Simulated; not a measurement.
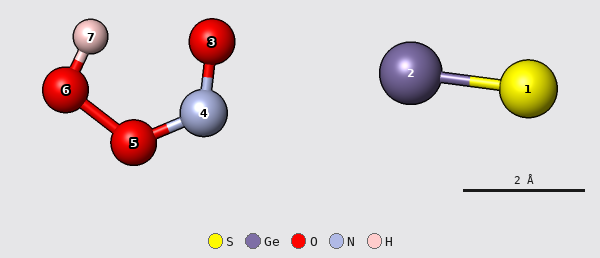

Figure 1. The input geometry (ball-and-stick view, seen on its broad side; atoms are numbered from 1 in the order of the input). Sticks mark near contacts.

## Run report: GeNHSO3, single-point calculation

The run: single-point calculation of GeNHSO3, SMILES [S+]#[Ge-].O=NOO. Method and program: HSE06/def2-SVP, RKS, dispersion D3(BJ).

**Input**
```yaml
crystal:
  periodic: [false, false, false]
  atoms:
    - {symbol: S, position_ang: [0.000000, 0.000000, -1.006040]}
    - {symbol: Ge, position_ang: [0.000000, 0.000000, 1.006040]}
    - {symbol: O, position_ang: [1.783510, -0.007000, 4.070990]}
    - {symbol: "N", position_ang: [1.617510, -1.196530, 4.072860]}
    - {symbol: O, position_ang: [1.659900, -1.841250, 5.169200]}
    - {symbol: O, position_ang: [1.908690, -1.131220, 6.392690]}
    - {symbol: H, position_ang: [1.987310, -0.199920, 6.084710]}
basis:
  gaussian:
    orbitals: def2-SVP
hamiltonian:
  xc: {name: HSE06}
  dispersion: d3bj
```

Launched with:
```bash
dft run input.yaml --threads 1 --pin off --max-ram 2610MiB --events-out events.jsonl --progress --plain --runs-dir runs
```

**Output**
```
Functional definition: HSE06
  name "HSE06"
  parameter a = 0.25
  parameter omega = 0.11/bohr
  exchange = pbe_x - a*pbe_x_sr(omega) + a*exact_x_sr(omega)
  correlation = pbe_c
1061 factors; integrals over basis functions are off by at most 1.4e-3 eV
80 factors; integrals over basis functions are off by at most 3.1e-7 eV
mean field evaluation 1: about -74955.6350 eV, gradient 4.8e1 eV
mean field evaluation 2: about -74926.4660 eV, gradient 1.2e2 eV
mean field evaluation 4: about -74959.8150 eV, gradient 1.1e1 eV
mean field evaluation 8: about -74960.1676 eV, gradient 3.9e-1 eV
mean field evaluation 16: about -74960.3992 eV, gradient 9.2e-4 eV
mean field -74960.39923475 eV, -2754.7438618935 hartree, gradient 3.0e-5 eV, S^2 0.000000; 0 other end points of the search recorded, 0 dependent functions left out
reference -74960.39926343 eV, -2754.7438629475 hartree; 40, 40 occupied and 71, 71 virtual orbitals, 1061 factors
Total energy: -74960.49682935 eV, -2754.7474484288 hartree
```

**Summary**

```tsv
quantity	value
outcome	converged
total energy	−2754.747448 hartree
SCF energy	−2754.743863 hartree
dispersion energy	−0.003585 hartree
basis functions	111
SCF solution under orbital rotations	stable
hardware	1 thread of Intel Xeon @ 2.50GHz (Skylake/Cascade Lake), 189 GiB of memory available, shared host
wall time	8.1 s
peak memory	0.26 GiB
```
